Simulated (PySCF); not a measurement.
# AlCl3N2: what the fields show

```xyz
6

Cl    1.6332    0.8405    0.0639
Al   -0.3392    0.1198   -0.0324
Cl   -1.3430   -0.3268    1.7596
Cl   -1.0139   -0.7559   -1.8209
N    -1.7730    3.0424   -0.5212
N    -1.2914    2.0722   -0.3562
```

Geometry: PBE0-D3(BJ)/def2-SVPD.

These are results of PySCF 2.14.0, wB97M-D3(BJ)/def2-SVPD, SCF density, gas phase, not measurements.

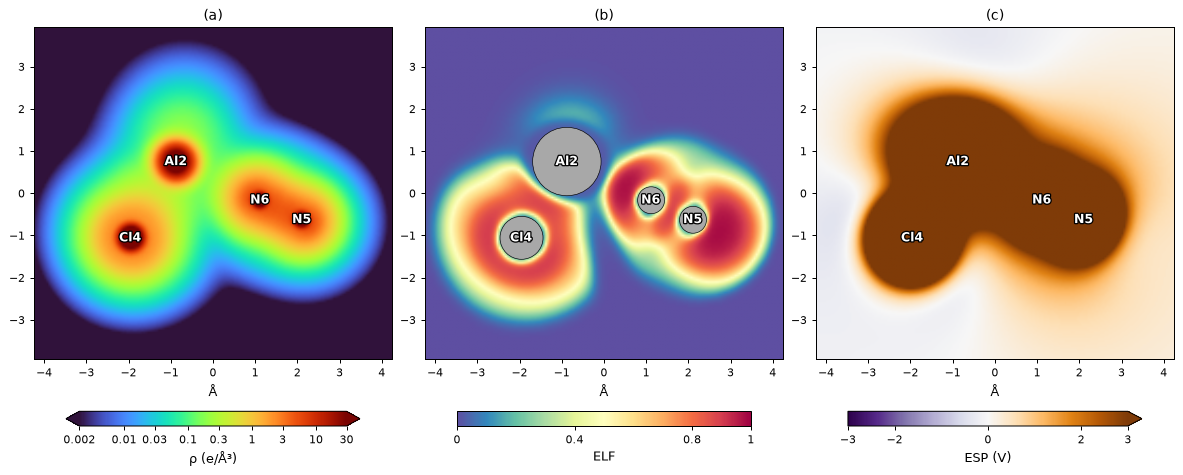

Figure 1. (a) total electron density; (b) electron localisation function; (c) electrostatic potential on the plane of atoms Cl4, Al2 and N6. Grey discs cover the atomic cores in the ELF map.

What do the fields say about this system?

The plane passes through Al, Cl and N nuclei. N–N (1.10 Å): ρ is about 4.5 e/Å³ halfway; the ELF peaks at about 0.90 between the atoms (a short, multiple covalent bond). Al–Cl (2.10 Å): ρ at the midpoint is about 0.71 e/Å³; the ELF peaks at about 0.90 in the valence shell of Cl, 0.9 Å from its nucleus, and is about 0.85 at the midpoint. Al–N (2.20 Å): the density is about 0.29 e/Å³ at the midpoint, with its minimum of 0.2 e/Å³ about 0.9 Å from Al; the ELF peaks at about 1 in the valence shell of N, 0.7 Å from its nucleus, and is about 0.60 at the midpoint. The ELF also peaks beside Cl4 and N5, away from the bonds: lone-pair regions. In this plane, outside the dense part of the molecule, the potential is most negative (−0.4 V) near Cl4.

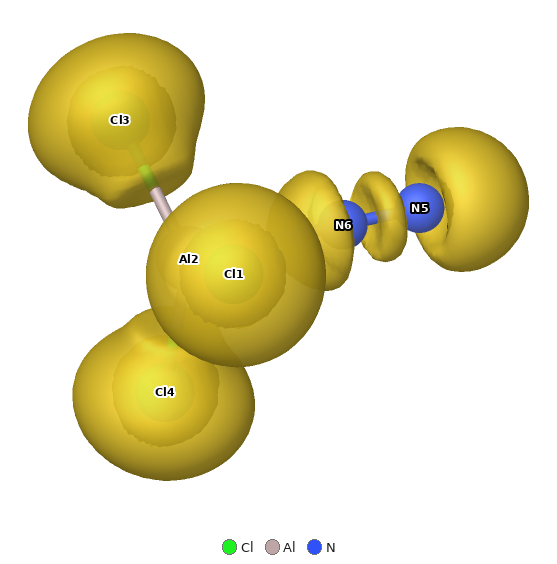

Figure 2. Isosurface of the ELF at 0.8 (yellow), seen at a tilt. Core shells and regions of very low density are left out.

Identify the bonds, lone pairs and shells in this picture.

The ELF exceeds this value in one region between bonded N–N atoms (shared pairs), one lobe of the valence shell of N pointing towards Al, three regions on Cl in which the atom's valence shell and bonds are merged and one lobe on N, pointing away from the bonds (lone pairs).

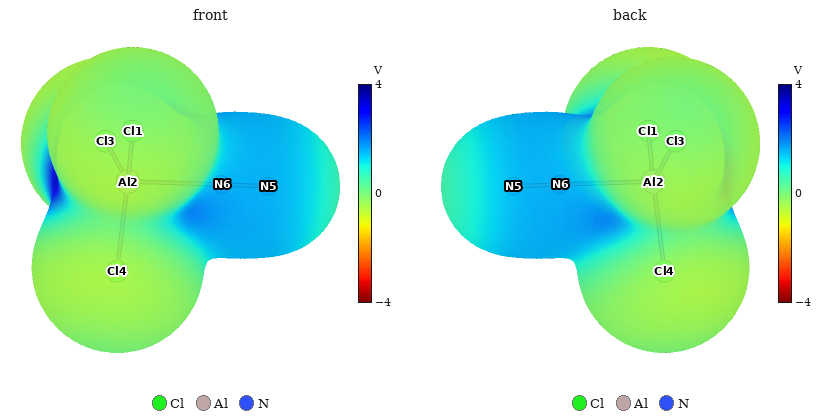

Figure 3. The molecular electrostatic potential painted on the density surface at 0.002 e/bohr³, seen from the front and from behind; the colour scale runs from red (negative) to blue (positive).

Where is the surface potential most negative and most positive?

The most negative region (about −0.5 V) lies over Cl1, Cl3 and Cl4, the most positive (about +2.9 V) over Al2.

The PySCF run behind this (6 atoms in its input) took 45 s of wall time on one thread of Intel Xeon Platinum 8488C, with a peak memory of 0.68 GiB. The host was shared, so the time is rough.
